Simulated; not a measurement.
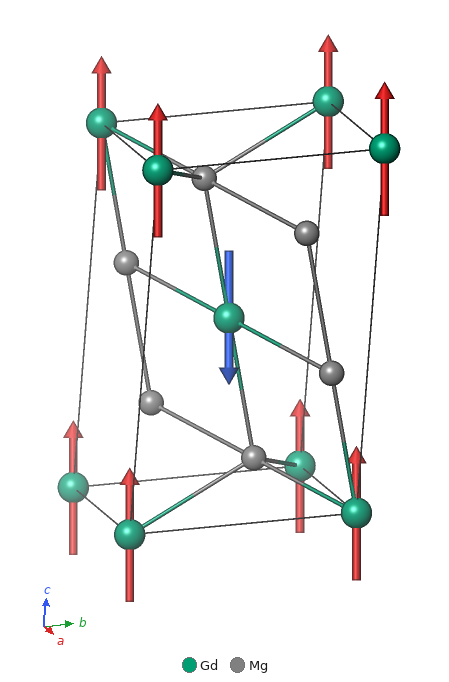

View slightly off an axis, drawn as a ball-and-stick model. Atoms at the boundary of the cell (the run's own, in a reduced setting) (the box) are drawn once for each face, edge or corner they touch. Arrows are the site magnetic moments above 0.25 μB; longer means larger, and red and blue are up and down (without spin-orbit coupling the axis itself is arbitrary).

This is the state reached for GdMg$_{3}$. Results below were computed with DFT PBE, scalar-relativistic, plane waves, PAW; the settings were plane waves to 420 eV, k-points about 0.19 Å⁻¹ apart, Gaussian smearing of 0.05 eV, collinear spins.

Question: How are the moments ordered?

Answer: Antiferromagnetic (within this cell). Site moments: 1 Gd +7.1 μB and 1 Gd −7.1 μB. The net spin moment of the whole cell is 0.0 μB.

It goes back to a structure type known for this compound. It was relaxed at fixed volume with DFT PBE, scalar-relativistic, plane waves, PAW.

Run time: the PBE fixed-volume relaxation behind this (8 atoms in its input) took 59 s of wall time on 2 threads of Arm Neoverse V2, with a peak memory of 0.97 GiB. The host was shared, and the program was a development build.
